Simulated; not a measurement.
**Two runs on C₅H₁₅NO₃Ti**

System: C₅H₁₅NO₃Ti (Ti(NMe2)(OMe)3).
Method of run A: RHF/def2-TZVP.

The geometry comes from this level: r2SCAN-D4/def2-SVP. Text and figures count atoms from 1; the logs count them from 0 in places.

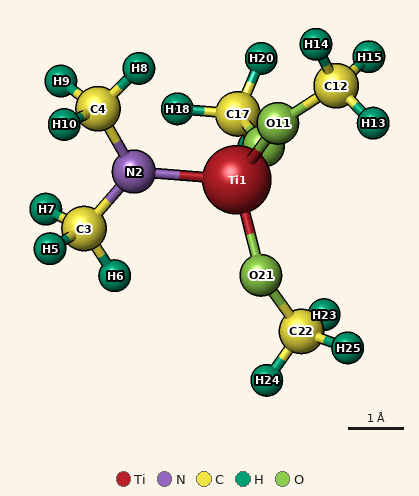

Figure 1. The input geometry (ball-and-stick view, seen at a tilt; atoms are numbered from 1 in the order of the input). Sticks mark near contacts. Bond lengths as drawn: C–H 1.10 to 1.11 Å, C–N 1.44 Å, C–O 1.39 Å, N–Ti 1.89 Å and O–Ti 1.80 Å.

### Input, run A
```yaml
crystal:
  periodic: [false, false, false]
  atoms:
    - {symbol: Ti, position_ang: [0.058839, -0.288678, -0.332980]}
    - {symbol: N, position_ang: [-0.012901, -0.028971, 1.538433]}
    - {symbol: C, position_ang: [-1.252373, -0.006403, 2.278601]}
    - {symbol: C, position_ang: [1.164283, 0.130894, 2.358973]}
    - {symbol: H, position_ang: [-1.278119, -0.799548, 3.055208]}
    - {symbol: H, position_ang: [-2.107526, -0.172073, 1.604864]}
    - {symbol: H, position_ang: [-1.407659, 0.961827, 2.798745]}
    - {symbol: H, position_ang: [2.074401, 0.062114, 1.743177]}
    - {symbol: H, position_ang: [1.175607, 1.110076, 2.881670]}
    - {symbol: H, position_ang: [1.225574, -0.654847, 3.141119]}
    - {symbol: O, position_ang: [1.653308, -1.012897, -0.731321]}
    - {symbol: C, position_ang: [2.672965, -1.355772, -1.608323]}
    - {symbol: H, position_ang: [2.427182, -2.273554, -2.175509]}
    - {symbol: H, position_ang: [3.610932, -1.546400, -1.053592]}
    - {symbol: H, position_ang: [2.870603, -0.545615, -2.336629]}
    - {symbol: O, position_ang: [-0.075469, 1.315325, -1.142228]}
    - {symbol: C, position_ang: [-0.171077, 2.684551, -0.919491]}
    - {symbol: H, position_ang: [-0.251847, 2.918771, 0.160417]}
    - {symbol: H, position_ang: [-1.061145, 3.103340, -1.427411]}
    - {symbol: H, position_ang: [0.717483, 3.211755, -1.317434]}
    - {symbol: O, position_ang: [-1.380994, -1.243360, -0.832582]}
    - {symbol: C, position_ang: [-2.435191, -1.364401, -1.731001]}
    - {symbol: H, position_ang: [-2.556793, -0.446789, -2.338825]}
    - {symbol: H, position_ang: [-3.384839, -1.545141, -1.193194]}
    - {symbol: H, position_ang: [-2.275224, -2.214183, -2.420693]}
basis:
  gaussian: {orbitals: def2-TZVP, initial_orbitals: start.molden}
hamiltonian: {xc: hf}
scf: {omitted_lower_state_checks: [starts]}
output: {orbitals: {seedname: orbitals}}
```

Command:
```bash
dft run in.yaml --threads 4 --pin off --events-out ev --progress --plain --max-ram 6963MiB
```

Hardware: 4 threads of Arm Neoverse V1, 23 GiB of memory available, shared host.

### Output (run A)
```
Functional definition: HF
  exchange = exact_x
  correlation = 0
these checks for a lower state are left out or cut short: starts
3142 factors; their error is unknown
mean field evaluation 1: about -36074.5920 eV, gradient 4.2e1 eV
mean field evaluation 2: about -36077.1072 eV, gradient 3.5e0 eV
mean field evaluation 4: about -36077.1708 eV, gradient 7.1e-4 eV
mean field -36077.80356349 eV, -1325.8348265449 hartree, gradient 2.3e-5 eV, S^2 0.000000; 0 other end points of the search recorded, 0 dependent functions left out
reference -36077.80356349 eV, -1325.8348265449 hartree; 49, 49 occupied and 365, 365 virtual orbitals, 3142 factors
Total energy: -36077.80356349 eV, -1325.8348265449 hartree
Checks for a lower state left out: starts
```

Run B used a changed input.

### The two runs side by side

| quantity | run A | run B |
| --- | --- | --- |
| outcome | converged | converged |
| total energy (hartree) | −1325.834827 | −1311.165555 |
| HOMO (eV) | −9.32 | −6.82 |
| LUMO (eV) | 2.45 | 9.56 |
| basis functions | 414 | 78 |
| wall time (shared host) | 17 s | 0.7 s |

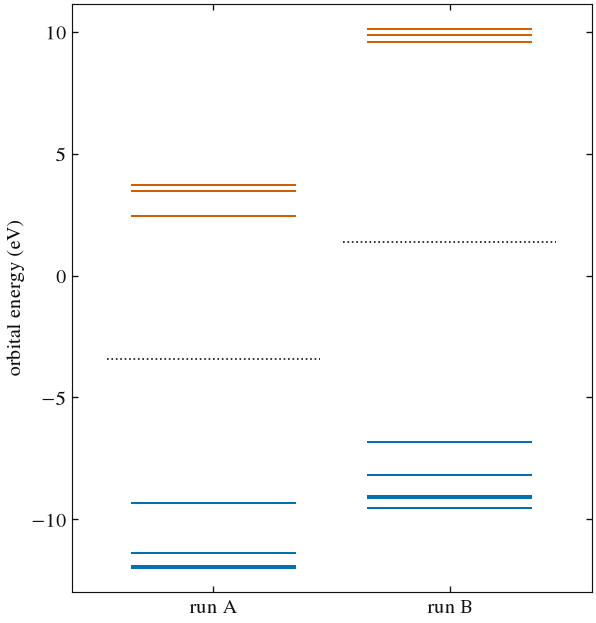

Figure 2. The five highest filled and three lowest empty orbital energies of the two runs; the dotted lines part filled from empty levels. The HOMO–LUMO gap is 11.77 eV in run A and 16.38 eV in run B.

What was changed in the input?

The change (lines with − go, lines with + come):
```diff
-  gaussian: {orbitals: def2-TZVP, initial_orbitals: start.molden}
+  gaussian: {orbitals: STO-3G}
```

The total energy of run B is 9205.1 kcal/mol higher, which measures the change of basis and not a stability. The HOMO goes from −9.32 to −6.82 eV. The LUMO goes from 2.45 to 9.56 eV. The basis functions go from 414 to 78.

### Output (run B)
```
Functional definition: HF
  exchange = exact_x
  correlation = 0
these checks for a lower state are left out or cut short: starts
1114 factors; integrals over basis functions are off by at most 6.5e-5 eV
mean field evaluation 1: about -35672.5163 eV, gradient 4.2e1 eV
mean field evaluation 2: about -35673.0265 eV, gradient 4.2e1 eV
mean field evaluation 4: about -35678.5942 eV, gradient 3.5e0 eV
mean field evaluation 8: about -35678.6324 eV, gradient 5.9e-5 eV
mean field -35678.63235576 eV, -1311.1655552287 hartree, gradient 2.2e-5 eV, S^2 0.000000; 0 other end points of the search recorded, 0 dependent functions left out
reference -35678.63235576 eV, -1311.1655552287 hartree; 49, 49 occupied and 29, 29 virtual orbitals, 1114 factors
Total energy: -35678.63235576 eV, -1311.1655552287 hartree
Checks for a lower state left out: starts
```
